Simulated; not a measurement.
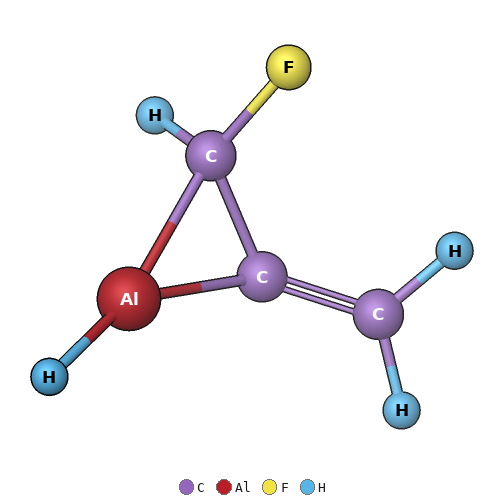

The picture shows the input geometry.

Input:

```yaml
crystal:
  periodic: [false, false, false]
  atoms:
    - {symbol: C, position_ang: [0.616210, 0.856988, 1.130275]}
    - {symbol: C, position_ang: [0.418581, -0.182119, 0.314771]}
    - {symbol: Al, position_ang: [-1.073008, -1.268302, -0.078856]}
    - {symbol: C, position_ang: [0.164999, -0.186567, -1.152641]}
    - {symbol: F, position_ang: [0.056198, 1.016045, -1.817832]}
    - {symbol: H, position_ang: [0.585443, 0.739739, 2.208465]}
    - {symbol: H, position_ang: [0.827535, 1.856123, 0.752398]}
    - {symbol: H, position_ang: [-2.382299, -2.051617, 0.314940]}
    - {symbol: H, position_ang: [0.874941, -0.826391, -1.688719]}
basis:
  gaussian: {orbitals: def2-SVP}
hamiltonian: {xc: {name: PBE}}
correlation: {method: rpa}
md: {timestep: 1 fs, n_steps: 50, ensemble: nvt_nose_hoover, temperature: 500, initial_velocities: maxwell_boltzmann, seed: 749}
```

Command:

```sh
dft run in.yaml --threads 2 --pin off --events-out ev --progress --plain --max-ram 4352MiB
```

What the program printed:

```
Error: forces are implemented only for Hartree–Fock and Kohn–Sham states of molecules, for MP2, coupled cluster and FCI on these and for active spaces without a correction or with SC-NEVPT2: ask for no forces
```

The program refused the input.

Timing: the run behind this (9 atoms in its input) lasted 0.05 s of wall time on 2 threads of AMD EPYC 7B13. The host was shared, and the program was a development build.
